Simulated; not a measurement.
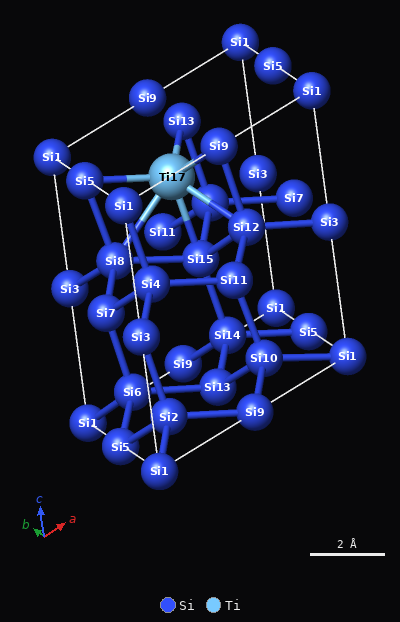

Figure 1. The input geometry (ball-and-stick view of the cell of the calculation, seen slightly off an axis; atoms are numbered from 1 in the order of the input). An atom can appear more than once, as a periodic image. Near neighbours in the periodic cell (some may lie outside the picture): Si has 4 Si at 2.27 to 2.34 Å; Si has 4 Si at 2.27 to 2.40 Å and 1 Ti at 2.43 to 2.75 Å; Ti has 10 Si at 2.43 to 2.75 Å.

## Run report: TiSi$_{16}$, molecular dynamics (part 1 of 2)

TiSi$_{16}$ (defect cell, 17 atoms in the cell), computed with DFT PBE, scalar-relativistic, plane waves, PAW, PAW set soft_1, no spin polarisation.

It belongs to a series of runs on one base structure; here: dynamics from the start. Figures and captions count atoms from 1; the log counts them from 0 in places.

**The input**
```yaml
accuracy: low
crystal:
  lattice:
    - [0.0, 5.43, 5.43]
    - [5.43, 0.0, 5.43]
    - [5.43, 5.43, 0.0]
  atoms:
    - { symbol: Si, position: [0.00168458, 0.00163884, -0.00452204] }
    - { symbol: Si, position: [0.12186676, 0.12185907, 0.12830426] }
    - { symbol: Si, position: [0.0017164, 0.00166543, 0.50149624] }
    - { symbol: Si, position: [0.12523012, 0.1251731, 0.62497969] }
    - { symbol: Si, position: [-0.0126974, 0.5043037, 0.00423766] }
    - { symbol: Si, position: [0.12162537, 0.62845215, 0.12826478] }
    - { symbol: Si, position: [0.00165812, 0.49566997, 0.50147159] }
    - { symbol: Si, position: [0.12177901, 0.62848843, 0.62176599] }
    - { symbol: Si, position: [0.50431812, -0.0127171, 0.00423561] }
    - { symbol: Si, position: [0.62849959, 0.12160255, 0.12825527] }
    - { symbol: Si, position: [0.4957269, 0.00160694, 0.50146615] }
    - { symbol: Si, position: [0.62854252, 0.12174957, 0.62174426] }
    - { symbol: Si, position: [0.50424583, 0.50423854, 0.00422544] }
    - { symbol: Si, position: [0.62499737, 0.62498099, 0.12496675] }
    - { symbol: Si, position: [0.50428877, 0.50427224, 0.48725177] }
    - { symbol: Si, position: [0.62845967, 0.62840271, 0.62154609] }
    - { symbol: Ti, position: [0.37510946, 0.37507337, 0.87497358] }
basis:
  ecutwfc: 420.0
kpoints:
  mp_grid: { grid: [2, 2, 2] }
hamiltonian:
  xc: pbe
  pseudopotentials: { kind: paw, paw: { folder: soft_1 } }
scf:
  occupations: { method: fermi_dirac, width: 0.02 }
  lower_state_search: "off"
md:
  timestep: 2
  n_steps: 160
  ensemble: nve
  temperature: 2400.0
  initial_velocities: maxwell_boltzmann
  seed: 220704
```

Run on 1 thread of Arm Neoverse V1, 24 GiB of memory available, shared host.

Launch command:
```bash
dft run input.yaml --threads 1 --pin off --max-ram 3072MiB --backend cpu --events-out ev --progress --plain --runs-dir out
```

**What the program printed**
```
Warning: md: disabling space-group detection — thermal motion breaks the input geometry's symmetry, so no spatial operation reduces the k-mesh or symmetrises the density; time reversal is kept, so that k and −k are solved as one point where they differ and the mesh holds both, and exact exchange and, on two spinor components, a DFT+U term hold to it where the run has them: on two components no moment then forms, and a state that bears one, which a typed moment (crystal.atoms[].spin; refused beside efield: under a hybrid functional) reaches, can lie lower, under hf by electronvolts; crystal.symmetry.detect: false (a key that needs symmetry detection or time reversal refuses this as the deck is read) with time_reversal: false beside it drops time reversal too
Engine: dft, aarch64-unknown-linux-gnu
Pseudopotentials: kind: paw
Pseudopotential: Si, paw, valence charge 4, recommended cutoff 420 eV (normal), [file]
Pseudopotential: Ti, paw, valence charge 12, recommended cutoff 420 eV (normal), [file]
Functional definition: PBE
  parameter kappa = 0.804
  parameter beta = 0.06672455060314922
  exchange = pbe_x(kappa = kappa, mu = beta*pi^2/3)
  correlation = pbe_c(beta = beta)
Crystal: 17 atoms, lattice volume = 320.206 Å³
Basis set: ecut = 420 eV, 6231 PW (Γ), exchange–correlation on 108×108×108 points (8 copies of the dense FFT grid, shifted against one another)
Bands: 55, of which v1, the nominal top of the filled ones, is band 38 counted from 1 (37 counted from 0)
Symmetry: 1 space group operations
k-points: 8
Non-local potential: Si, projectors of the file, l = 0: 2, l = 1: 2, l = 2: 1
Non-local potential: Ti, projectors of the file, l = 0: 3, l = 1: 2, l = 2: 3, l = 3: 1
PAW form: soft (Blöchl's): semilocal exchange-correlation on the pseudo side does not see the compensation charge
PAW one-centre angular grid: Si, 110 points (default); XC on 64 Gauss nodes
PAW one-centre angular grid: Ti, 590 points (default); XC on 64 Gauss nodes
Initial density: superposition of atomic densities (chi_scale 0.1, normalization cell, long waves kept (reshape's long-wave potential 0.02 eV rms))
Initial wavefunctions: pseudopotential atomic-orbital guess
Functional: x = pbe(κ = 0.804, μ = 0.2195149727645171), c = pbe(β = 0.06672455060314922)
SCF iter   1: F=—  HF=-12676.359701 eV  |F-HF|=—  |Δ(HF+E_count)|=         —  Δρ=9.16e-2  dr2=7.09e1  ethr=3.10e-3  ⟨swp⟩=7.4  Hψ=2214  notcnv=0  defer=40
preconditioner: auto → Kerker (q_TF=auto, 2.147 Å⁻¹)  [metal: Δε(μ)=0.026 eV  Ē_g=7.566 eV  σ=0.020 eV  W_gap=0.31  n_scr=58 (ndim 8)  ℏωp=17.1 eV  f_vac=0.000  D(μ)=38.71/eV (n_scr^D=536)]
SCF iter   2: F=—  HF=-12672.218651 eV  |F-HF|=—  |Δ(HF+E_count)|=    4.14e0  Δρ=4.45e-2  dr2=1.84e1  ethr=3.10e-3  ⟨swp⟩=3.5  Hψ=771  notcnv=0  defer=63
SCF iter   3: F=—  HF=-12670.250542 eV  |F-HF|=—  |Δ(HF+E_count)|=    1.97e0  Δρ=8.20e-3  dr2=5.09e-1  ethr=3.10e-3  ⟨swp⟩=3.4  Hψ=750  notcnv=0  defer=63
SCF iter   4: F=—  HF=-12670.217956 eV  |F-HF|=—  |Δ(HF+E_count)|=   3.26e-2  Δρ=2.76e-3  dr2=4.88e-2  ethr=6.70e-4  ⟨swp⟩=2.8  Hψ=606  notcnv=0  defer=58
SCF iter   5: F=—  HF=-12670.225579 eV  |F-HF|=—  |Δ(HF+E_count)|=   7.62e-3  Δρ=5.52e-4  dr2=1.98e-3  ethr=6.42e-5  ⟨swp⟩=3.0  Hψ=631  notcnv=0  defer=58
SCF iter   6: F=—  HF=-12670.226268 eV  |F-HF|=—  |Δ(HF+E_count)|=   6.88e-4  Δρ=1.80e-4  dr2=1.92e-4  ethr=2.60e-6  ⟨swp⟩=2.0  Hψ=611  notcnv=0  defer=58
SCF iter   7: F=—  HF=-12670.226291 eV  |F-HF|=—  |Δ(HF+E_count)|=   2.36e-5  Δρ=5.55e-5  dr2=1.68e-5  ethr=2.52e-7  ⟨swp⟩=2.0  Hψ=594  notcnv=0  defer=58
SCF iter   8: F=—  HF=-12670.226183 eV  |F-HF|=—  |Δ(HF+E_count)|=   1.08e-4  Δρ=2.37e-5  dr2=1.82e-6  ethr=2.21e-8  ⟨swp⟩=2.0  Hψ=720  notcnv=0  defer=58
SCF iter   9: F=—  HF=-12670.226184 eV  |F-HF|=—  |Δ(HF+E_count)|=   4.95e-7  Δρ=5.42e-6  dr2=1.47e-7  ethr=2.40e-9  ⟨swp⟩=2.0  Hψ=693  notcnv=0  defer=58
SCF iter  10: F=-12670.226184 eV  HF=-12670.226184 eV  |F-HF|=2.96e-10  |Δ(HF+E_count)|=   7.26e-8  Δρ=1.22e-6  dr2=1.16e-8  ethr=2.24e-11  ⟨swp⟩=5.0  Hψ=1491  notcnv=0
SCF 1 converged in 10 iterations: F = -12670.226184 eV  dr2 = 1.16e-8
  greatest PAW one-centre occupation: 0.999 electrons in one spin orbital (limit 2), on the Ti atom at site 16 (counted from 0), in its partial waves of l = 0
md step     0: t =     0.00 fs  T =  2400.0 K  F+E_penalty+E_count = -12670.22618361 eV  E_kin = 4.963584 eV  conserved = -12665.26259965 eV  (10 SCF iters)
Initial density: handed on by an earlier stage of this run
Initial wavefunctions: those handed on with the density
iter 1 solved again at ethr=5.06e-5 eV; its pass at ethr=3.10e-3 eV (dr2=3.85e-2 eV) is discarded
SCF iter   1: F=—  HF=-12670.160099 eV  |F-HF|=—  |Δ(HF+E_count)|=         —  Δρ=2.99e-3  dr2=4.20e-2  ethr=5.06e-5  ⟨swp⟩=6.6  Hψ=2502  notcnv=0  defer=5
preconditioner: auto → Kerker (q_TF=auto, 2.147 Å⁻¹)  [metal: Δε(μ)=0.038 eV  Ē_g=7.571 eV  σ=0.020 eV  W_gap=0.40  n_scr=58 (ndim 8)  ℏωp=17.1 eV  f_vac=0.000  D(μ)=21.94/eV (n_scr^D=258)]
SCF iter   2: F=—  HF=-12670.153028 eV  |F-HF|=—  |Δ(HF+E_count)|=   7.07e-3  Δρ=1.63e-3  dr2=1.37e-2  ethr=5.06e-5  ⟨swp⟩=1.9  Hψ=456  notcnv=0  defer=4
SCF iter   3: F=—  HF=-12670.150085 eV  |F-HF|=—  |Δ(HF+E_count)|=   2.94e-3  Δρ=1.68e-4  dr2=1.16e-4  ethr=1.80e-5  ⟨swp⟩=4.2  Hψ=873  notcnv=0  defer=4
SCF iter   4: F=—  HF=-12670.150115 eV  |F-HF|=—  |Δ(HF+E_count)|=   3.00e-5  Δρ=7.24e-5  dr2=2.79e-5  ethr=1.53e-7  ⟨swp⟩=2.8  Hψ=823  notcnv=0  defer=3
SCF iter   5: F=—  HF=-12670.150069 eV  |F-HF|=—  |Δ(HF+E_count)|=   4.67e-5  Δρ=1.74e-5  dr2=2.71e-6  ethr=3.67e-8  ⟨swp⟩=2.4  Hψ=682  notcnv=0  defer=3
SCF iter   6: F=—  HF=-12670.150037 eV  |F-HF|=—  |Δ(HF+E_count)|=   3.21e-5  Δρ=7.87e-6  dr2=3.46e-7  ethr=3.57e-9  ⟨swp⟩=2.9  Hψ=755  notcnv=0  defer=3
SCF iter   7: F=—  HF=-12670.150037 eV  |F-HF|=—  |Δ(HF+E_count)|=   6.91e-8  Δρ=2.75e-6  dr2=2.15e-8  ethr=4.55e-10  ⟨swp⟩=2.9  Hψ=769  notcnv=0  defer=2
SCF iter   8: F=-12670.150037 eV  HF=-12670.150037 eV  |F-HF|=4.31e-10  |Δ(HF+E_count)|=   1.43e-9  Δρ=6.94e-7  dr2=2.45e-9  ethr=2.24e-11  ⟨swp⟩=4.4  Hψ=1369  notcnv=0
SCF 2 converged in 8 iterations: F = -12670.150037 eV  dr2 = 2.45e-9
md step     1: t =     2.00 fs  T =  2363.7 K  F+E_penalty+E_count = -12670.15003670 eV  E_kin = 4.888479 eV  conserved = -12665.26155818 eV  (8 SCF iters)
[... from here on the SCF iterations and repeated set-up lines of each step are left out, up to the last step ...]
md step     2: t =     4.00 fs  T =  2258.7 K  F+E_penalty+E_count = -12669.93155203 eV  E_kin = 4.671272 eV  conserved = -12665.26028046 eV  (8 SCF iters)
md step     3: t =     6.00 fs  T =  2095.4 K  F+E_penalty+E_count = -12669.59185486 eV  E_kin = 4.333547 eV  conserved = -12665.25830813 eV  (8 SCF iters)
md step     4: t =     8.00 fs  T =  1888.9 K  F+E_penalty+E_count = -12669.16233338 eV  E_kin = 3.906552 eV  conserved = -12665.25578098 eV  (7 SCF iters)
md step     5: t =    10.00 fs  T =  1658.7 K  F+E_penalty+E_count = -12668.68328660 eV  E_kin = 3.430374 eV  conserved = -12665.25291219 eV  (6 SCF iters)
md step     6: t =    12.00 fs  T =  1426.6 K  F+E_penalty+E_count = -12668.20039312 eV  E_kin = 2.950437 eV  conserved = -12665.24995637 eV  (6 SCF iters)
md step     7: t =    14.00 fs  T =  1215.1 K  F+E_penalty+E_count = -12667.76033786 eV  E_kin = 2.513059 eV  conserved = -12665.24727929 eV  (5 SCF iters)
md step     8: t =    16.00 fs  T =  1044.1 K  F+E_penalty+E_count = -12667.40466667 eV  E_kin = 2.159276 eV  conserved = -12665.24539046 eV  (5 SCF iters)
md step     9: t =    18.00 fs  T =   927.1 K  F+E_penalty+E_count = -12667.16205597 eV  E_kin = 1.917311 eV  conserved = -12665.24474451 eV  (5 SCF iters)
md step    10: t =    20.00 fs  T =   868.9 K  F+E_penalty+E_count = -12667.04240947 eV  E_kin = 1.797123 eV  conserved = -12665.24528661 eV  (7 SCF iters)
md step    11: t =    22.00 fs  T =   865.8 K  F+E_penalty+E_count = -12667.03722368 eV  E_kin = 1.790540 eV  conserved = -12665.24668322 eV  (5 SCF iters)
md step    12: t =    24.00 fs  T =   907.0 K  F+E_penalty+E_count = -12667.12432357 eV  E_kin = 1.875791 eV  conserved = -12665.24853260 eV  (4 SCF iters)
md step    13: t =    26.00 fs  T =   978.4 K  F+E_penalty+E_count = -12667.27397205 eV  E_kin = 2.023457 eV  conserved = -12665.25051522 eV  (5 SCF iters)
md step    14: t =    28.00 fs  T =  1064.5 K  F+E_penalty+E_count = -12667.45400534 eV  E_kin = 2.201565 eV  conserved = -12665.25244076 eV  (6 SCF iters)
md step    15: t =    30.00 fs  T =  1150.7 K  F+E_penalty+E_count = -12667.63379567 eV  E_kin = 2.379928 eV  conserved = -12665.25386815 eV  (6 SCF iters)
md step    16: t =    32.00 fs  T =  1225.6 K  F+E_penalty+E_count = -12667.78940929 eV  E_kin = 2.534686 eV  conserved = -12665.25472372 eV  (5 SCF iters)
md step    17: t =    34.00 fs  T =  1281.6 K  F+E_penalty+E_count = -12667.90564314 eV  E_kin = 2.650599 eV  conserved = -12665.25504459 eV  (6 SCF iters)
md step    18: t =    36.00 fs  T =  1315.4 K  F+E_penalty+E_count = -12667.97552770 eV  E_kin = 2.720500 eV  conserved = -12665.25502774 eV  (5 SCF iters)
md step    19: t =    38.00 fs  T =  1326.5 K  F+E_penalty+E_count = -12667.99820319 eV  E_kin = 2.743443 eV  conserved = -12665.25476032 eV  (6 SCF iters)
md step    20: t =    40.00 fs  T =  1316.8 K  F+E_penalty+E_count = -12667.97760300 eV  E_kin = 2.723409 eV  conserved = -12665.25419368 eV  (7 SCF iters)
md step    21: t =    42.00 fs  T =  1290.4 K  F+E_penalty+E_count = -12667.92214090 eV  E_kin = 2.668664 eV  conserved = -12665.25347643 eV  (5 SCF iters)
md step    22: t =    44.00 fs  T =  1252.2 K  F+E_penalty+E_count = -12667.84254859 eV  E_kin = 2.589729 eV  conserved = -12665.25281985 eV  (5 SCF iters)
md step    23: t =    46.00 fs  T =  1207.2 K  F+E_penalty+E_count = -12667.74903152 eV  E_kin = 2.496692 eV  conserved = -12665.25233939 eV  (5 SCF iters)
md step    24: t =    48.00 fs  T =  1159.3 K  F+E_penalty+E_count = -12667.64963326 eV  E_kin = 2.397624 eV  conserved = -12665.25200931 eV  (5 SCF iters)
md step    25: t =    50.00 fs  T =  1111.4 K  F+E_penalty+E_count = -12667.55030023 eV  E_kin = 2.298548 eV  conserved = -12665.25175186 eV  (5 SCF iters)
md step    26: t =    52.00 fs  T =  1065.8 K  F+E_penalty+E_count = -12667.45581715 eV  E_kin = 2.204333 eV  conserved = -12665.25148366 eV  (5 SCF iters)
md step    27: t =    54.00 fs  T =  1024.9 K  F+E_penalty+E_count = -12667.37080741 eV  E_kin = 2.119617 eV  conserved = -12665.25118996 eV  (5 SCF iters)
md step    28: t =    56.00 fs  T =   990.7 K  F+E_penalty+E_count = -12667.29981385 eV  E_kin = 2.048835 eV  conserved = -12665.25097862 eV  (5 SCF iters)
md step    29: t =    58.00 fs  T =   964.7 K  F+E_penalty+E_count = -12667.24600834 eV  E_kin = 1.995064 eV  conserved = -12665.25094433 eV  (5 SCF iters)
md step    30: t =    60.00 fs  T =   947.1 K  F+E_penalty+E_count = -12667.20986709 eV  E_kin = 1.958776 eV  conserved = -12665.25109114 eV  (7 SCF iters)
md step    31: t =    62.00 fs  T =   936.8 K  F+E_penalty+E_count = -12667.18886688 eV  E_kin = 1.937490 eV  conserved = -12665.25137695 eV  (5 SCF iters)
md step    32: t =    64.00 fs  T =   931.4 K  F+E_penalty+E_count = -12667.17799039 eV  E_kin = 1.926232 eV  conserved = -12665.25175829 eV  (5 SCF iters)
md step    33: t =    66.00 fs  T =   927.6 K  F+E_penalty+E_count = -12667.17051319 eV  E_kin = 1.918329 eV  conserved = -12665.25218462 eV  (5 SCF iters)
md step    34: t =    68.00 fs  T =   921.9 K  F+E_penalty+E_count = -12667.15920966 eV  E_kin = 1.906700 eV  conserved = -12665.25250971 eV  (5 SCF iters)
md step    35: t =    70.00 fs  T =   911.9 K  F+E_penalty+E_count = -12667.13848253 eV  E_kin = 1.885878 eV  conserved = -12665.25260426 eV  (5 SCF iters)
md step    36: t =    72.00 fs  T =   896.3 K  F+E_penalty+E_count = -12667.10614726 eV  E_kin = 1.853692 eV  conserved = -12665.25245558 eV  (4 SCF iters)
md step    37: t =    74.00 fs  T =   875.9 K  F+E_penalty+E_count = -12667.06368458 eV  E_kin = 1.811545 eV  conserved = -12665.25213973 eV  (4 SCF iters)
md step    38: t =    76.00 fs  T =   852.6 K  F+E_penalty+E_count = -12667.01518435 eV  E_kin = 1.763415 eV  conserved = -12665.25176935 eV  (4 SCF iters)
md step    39: t =    78.00 fs  T =   828.9 K  F+E_penalty+E_count = -12666.96571578 eV  E_kin = 1.714273 eV  conserved = -12665.25144245 eV  (4 SCF iters)
md step    40: t =    80.00 fs  T =   806.8 K  F+E_penalty+E_count = -12666.91985107 eV  E_kin = 1.668635 eV  conserved = -12665.25121627 eV  (7 SCF iters)
md step    41: t =    82.00 fs  T =   788.0 K  F+E_penalty+E_count = -12666.88073451 eV  E_kin = 1.629620 eV  conserved = -12665.25111451 eV  (4 SCF iters)
md step    42: t =    84.00 fs  T =   772.9 K  F+E_penalty+E_count = -12666.84969908 eV  E_kin = 1.598570 eV  conserved = -12665.25112933 eV  (4 SCF iters)
md step    43: t =    86.00 fs  T =   761.7 K  F+E_penalty+E_count = -12666.82642287 eV  E_kin = 1.575220 eV  conserved = -12665.25120334 eV  (4 SCF iters)
md step    44: t =    88.00 fs  T =   753.5 K  F+E_penalty+E_count = -12666.80969889 eV  E_kin = 1.558445 eV  conserved = -12665.25125386 eV  (4 SCF iters)
md step    45: t =    90.00 fs  T =   748.2 K  F+E_penalty+E_count = -12666.79853424 eV  E_kin = 1.547299 eV  conserved = -12665.25123495 eV  (4 SCF iters)
md step    46: t =    92.00 fs  T =   745.5 K  F+E_penalty+E_count = -12666.79287002 eV  E_kin = 1.541717 eV  conserved = -12665.25115339 eV  (5 SCF iters)
md step    47: t =    94.00 fs  T =   745.9 K  F+E_penalty+E_count = -12666.79360729 eV  E_kin = 1.542567 eV  conserved = -12665.25104049 eV  (5 SCF iters)
md step    48: t =    96.00 fs  T =   750.1 K  F+E_penalty+E_count = -12666.80223730 eV  E_kin = 1.551313 eV  conserved = -12665.25092438 eV  (5 SCF iters)
md step    49: t =    98.00 fs  T =   758.9 K  F+E_penalty+E_count = -12666.82043102 eV  E_kin = 1.569614 eV  conserved = -12665.25081663 eV  (4 SCF iters)
md step    50: t =   100.00 fs  T =   773.2 K  F+E_penalty+E_count = -12666.84973999 eV  E_kin = 1.599001 eV  conserved = -12665.25073866 eV  (7 SCF iters)
md step    51: t =   102.00 fs  T =   793.2 K  F+E_penalty+E_count = -12666.89117847 eV  E_kin = 1.640438 eV  conserved = -12665.25074088 eV  (4 SCF iters)
md step    52: t =   104.00 fs  T =   818.9 K  F+E_penalty+E_count = -12666.94451504 eV  E_kin = 1.693645 eV  conserved = -12665.25087004 eV  (4 SCF iters)
md step    53: t =   106.00 fs  T =   849.3 K  F+E_penalty+E_count = -12667.00762501 eV  E_kin = 1.756482 eV  conserved = -12665.25114316 eV  (4 SCF iters)
md step    54: t =   108.00 fs  T =   882.3 K  F+E_penalty+E_count = -12667.07623780 eV  E_kin = 1.824696 eV  conserved = -12665.25154178 eV  (4 SCF iters)
md step    55: t =   110.00 fs  T =   914.9 K  F+E_penalty+E_count = -12667.14424696 eV  E_kin = 1.892238 eV  conserved = -12665.25200943 eV  (4 SCF iters)
md step    56: t =   112.00 fs  T =   943.8 K  F+E_penalty+E_count = -12667.20447977 eV  E_kin = 1.951920 eV  conserved = -12665.25255962 eV  (5 SCF iters)
md step    57: t =   114.00 fs  T =   965.1 K  F+E_penalty+E_count = -12667.24905022 eV  E_kin = 1.995906 eV  conserved = -12665.25314404 eV  (5 SCF iters)
md step    58: t =   116.00 fs  T =   975.4 K  F+E_penalty+E_count = -12667.27075524 eV  E_kin = 2.017356 eV  conserved = -12665.25339939 eV  (5 SCF iters)
md step    59: t =   118.00 fs  T =   974.0 K  F+E_penalty+E_count = -12667.26739360 eV  E_kin = 2.014334 eV  conserved = -12665.25305918 eV  (6 SCF iters)
md step    60: t =   120.00 fs  T =   963.1 K  F+E_penalty+E_count = -12667.24438739 eV  E_kin = 1.991833 eV  conserved = -12665.25255440 eV  (7 SCF iters)
md step    61: t =   122.00 fs  T =   947.7 K  F+E_penalty+E_count = -12667.21176210 eV  E_kin = 1.960064 eV  conserved = -12665.25169779 eV  (6 SCF iters)
md step    62: t =   124.00 fs  T =   934.5 K  F+E_penalty+E_count = -12667.18358465 eV  E_kin = 1.932748 eV  conserved = -12665.25083634 eV  (6 SCF iters)
md step    63: t =   126.00 fs  T =   930.1 K  F+E_penalty+E_count = -12667.17394746 eV  E_kin = 1.923629 eV  conserved = -12665.25031842 eV  (6 SCF iters)
md step    64: t =   128.00 fs  T =   938.8 K  F+E_penalty+E_count = -12667.19188371 eV  E_kin = 1.941620 eV  conserved = -12665.25026412 eV  (5 SCF iters)
md step    65: t =   130.00 fs  T =   961.2 K  F+E_penalty+E_count = -12667.23876664 eV  E_kin = 1.987996 eV  conserved = -12665.25077112 eV  (5 SCF iters)
md step    66: t =   132.00 fs  T =   993.8 K  F+E_penalty+E_count = -12667.30709593 eV  E_kin = 2.055352 eV  conserved = -12665.25174424 eV  (4 SCF iters)
md step    67: t =   134.00 fs  T =  1029.7 K  F+E_penalty+E_count = -12667.38234599 eV  E_kin = 2.129507 eV  conserved = -12665.25283852 eV  (5 SCF iters)
md step    68: t =   136.00 fs  T =  1061.1 K  F+E_penalty+E_count = -12667.44809893 eV  E_kin = 2.194429 eV  conserved = -12665.25367009 eV  (5 SCF iters)
md step    69: t =   138.00 fs  T =  1082.0 K  F+E_penalty+E_count = -12667.49166732 eV  E_kin = 2.237653 eV  conserved = -12665.25401445 eV  (5 SCF iters)
md step    70: t =   140.00 fs  T =  1089.7 K  F+E_penalty+E_count = -12667.50751205 eV  E_kin = 2.253669 eV  conserved = -12665.25384282 eV  (7 SCF iters)
md step    71: t =   142.00 fs  T =  1085.3 K  F+E_penalty+E_count = -12667.49779908 eV  E_kin = 2.244539 eV  conserved = -12665.25325967 eV  (4 SCF iters)
md step    72: t =   144.00 fs  T =  1072.6 K  F+E_penalty+E_count = -12667.47082253 eV  E_kin = 2.218352 eV  conserved = -12665.25247006 eV  (5 SCF iters)
md step    73: t =   146.00 fs  T =  1057.1 K  F+E_penalty+E_count = -12667.43799307 eV  E_kin = 2.186284 eV  conserved = -12665.25170891 eV  (5 SCF iters)
md step    74: t =   148.00 fs  T =  1044.1 K  F+E_penalty+E_count = -12667.41051403 eV  E_kin = 2.159387 eV  conserved = -12665.25112711 eV  (4 SCF iters)
md step    75: t =   150.00 fs  T =  1037.7 K  F+E_penalty+E_count = -12667.39701421 eV  E_kin = 2.146209 eV  conserved = -12665.25080569 eV  (4 SCF iters)
md step    76: t =   152.00 fs  T =  1040.2 K  F+E_penalty+E_count = -12667.40214719 eV  E_kin = 2.151359 eV  conserved = -12665.25078814 eV  (4 SCF iters)
md step    77: t =   154.00 fs  T =  1051.6 K  F+E_penalty+E_count = -12667.42586826 eV  E_kin = 2.174797 eV  conserved = -12665.25107141 eV  (4 SCF iters)
md step    78: t =   156.00 fs  T =  1069.5 K  F+E_penalty+E_count = -12667.46353306 eV  E_kin = 2.211961 eV  conserved = -12665.25157188 eV  (5 SCF iters)
md step    79: t =   158.00 fs  T =  1090.3 K  F+E_penalty+E_count = -12667.50715814 eV  E_kin = 2.255014 eV  conserved = -12665.25214446 eV  (5 SCF iters)
```

The PBE dynamics run behind this (17 atoms in its input) needed 15 min on one thread of Arm Neoverse V1. The machine was shared, and the program was a development build.
